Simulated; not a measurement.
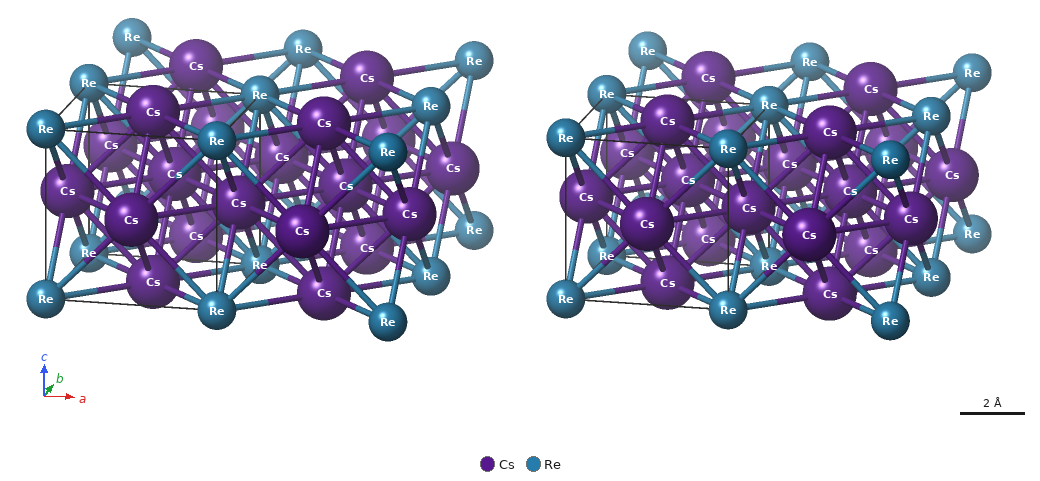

Two geometries of solid Cs3Re (built on the Cu3Au (L1_2)_221 type), drawn at one scale. One is the start of a relaxation, the other its converged end. Style: ball-and-stick. Shown: the cell of the calculation, repeated 2 × 2 × 1 with one cell outlined, slightly off an axis.

These are results of an electronic-structure code, DFT PBE, scalar-relativistic, plane waves, PAW, not measurements. (plane-wave cutoff 420 eV; k-point mesh 10 × 10 × 10; occupations gaussian; smearing width 0.1 eV; no spin polarisation; cell and atoms relaxed; force threshold 0.01 eV/Å; at most 80 steps)

### Which one is relaxed?

The left one is the relaxed one. Case: Cu3Au (L1_2) type (Pm-3m, No. 221). The atoms keep their places relative to the cell (all moves are under 0.005 Å). The volume changes by +17.1 %, with a = b = c 5.281 → 5.566 Å (+5.4 %). Near-neighbour distances that change, for instance: Cs–Cs 3.735 → 3.936 Å, Cs–Re 3.735 → 3.936 Å. The space group stays Pm-3m (No. 221). After 4 accepted moves (6 points after the start) the energy has fallen by 31.6 meV per atom. All forces vanish by symmetry, so only the cell relaxes. The pressure goes from 1.91 to 0.00 GPa. At 2 points the geometry stayed and the basis and grid were re-selected for the new cell (energy shift of 0.4 meV per atom at most each time). Cost: 95 s on 1 thread of Arm Neoverse V2, with other jobs on the host, peak memory 0.53 GiB.
